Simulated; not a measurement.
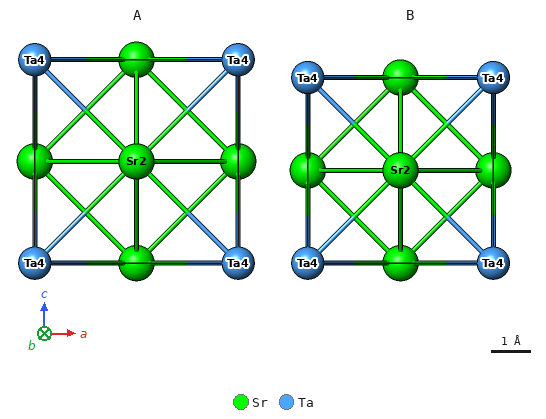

Two geometries of a crystal of Sr3Ta (built on the Cu3Au (L1_2)_221 type) (coarse preliminary run), drawn at one scale. One is the start of a relaxation, the other its converged end. Style: ball-and-stick. Shown: the cell of the calculation, along the b axis.

Level of theory: DFT PBE, scalar-relativistic, plane waves, PAW. Settings: plane-wave cutoff 420 eV; k-point mesh 4 × 4 × 4; occupations gaussian; smearing width 0.1 eV; no spin polarisation; cell and atoms relaxed; force threshold 0.04 eV/Å; at most 70 steps.

Which of the two is the end point?

Structure A is the relaxed one. Case: Cu3Au (L1_2) type (Pm-3m, No. 221). No atom moves by more than 0.005 Å relative to the cell. Cell: a = b = c 4.818 → 5.281 Å (+9.6 %). Volume +31.7 %. Among the contacts that change: Sr–Sr 3.407 → 3.734 Å, Sr–Ta 3.407 → 3.734 Å. The space group stays Pm-3m (No. 221). After 3 accepted moves (4 points after the start) the energy has fallen by 237 meV per atom. All forces vanish by symmetry, so only the cell relaxes. The pressure goes from 9.98 to 0.11 GPa. The SCF was repeated once at an unchanged geometry on a basis and grid sized afresh for the cell, which shifted the energy by 1.0 meV per atom at most.

The PBE cell relaxation behind this (4 atoms in its input) needed 7.7 s of wall time on one thread of AMD EPYC 7B13 (Zen 3), with a peak memory of 0.44 GiB. Command: `dft run input.yaml --threads 1 --pin off --max-ram 2560MiB --backend cpu --events-out ev --progress --plain --runs-dir out`. The host was shared, and the program was a development build.
